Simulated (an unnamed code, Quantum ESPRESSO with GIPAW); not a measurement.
# ¹⁷O NMR of K₄Sr₂Al₄Si₃O₁₆ glass, atom by atom

Aluminosilicate glass of composition K₄Sr₂Al₄Si₃O₁₆, as a cell of 29 atoms that classical molecular dynamics quenched from the melt and PBE relaxed. Each point is one O atom, with its shielding from a GIPAW calculation (PBE, Quantum ESPRESSO) and its coupling from the field gradient by the unnamed code.

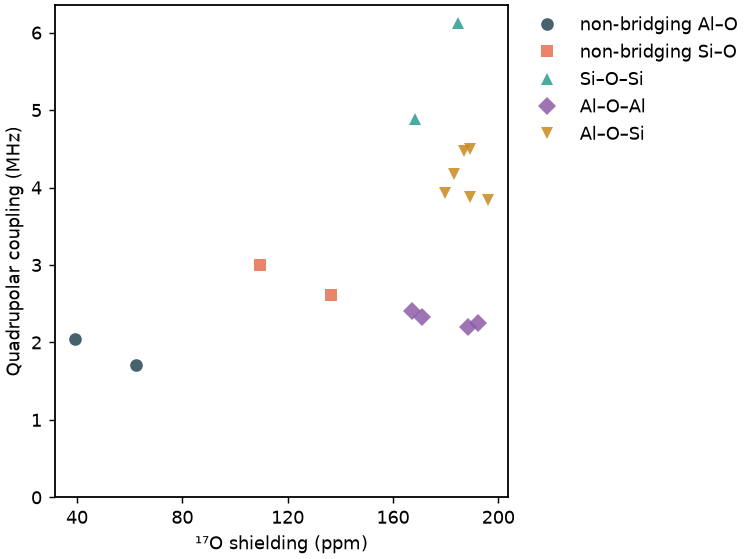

Oxygens bound to one Al and not bridging average 51.0 ppm and oxygens in Al–O–Si bridges 187.4 ppm. The two don't overlap on this axis. The coupling parts them too: 4.1 MHz on average for the second, 1.9 MHz for the first. Computed so, ¹⁷O couplings come out about 10 to 20 % above those measured in silica. The cell is small and was quenched fast, so it shows how the kinds of atom differ, not how many of each a real glass holds.

Wall times in the study that this comes from, which may hold more runs than are used here (PBE, K4Sr2Al4Si3O16, 29 atoms, k-mesh 2×2×2), on shared hosts:

| program | run | cutoff | hardware | wall time |
| --- | --- | --- | --- | --- |
| unnamed code | cell relaxation | 420 eV | 4 threads of Arm Neoverse V1 | 3.3 min |
| unnamed code | SCF and fields at the nuclei | 420 eV | 4 threads of Arm Neoverse V1 | 18 s |

Each time is that of one step. Some steps read the files of earlier runs, which need not all be listed here.

[This study's Quantum ESPRESSO runs used a patched development version (8.0dev).]
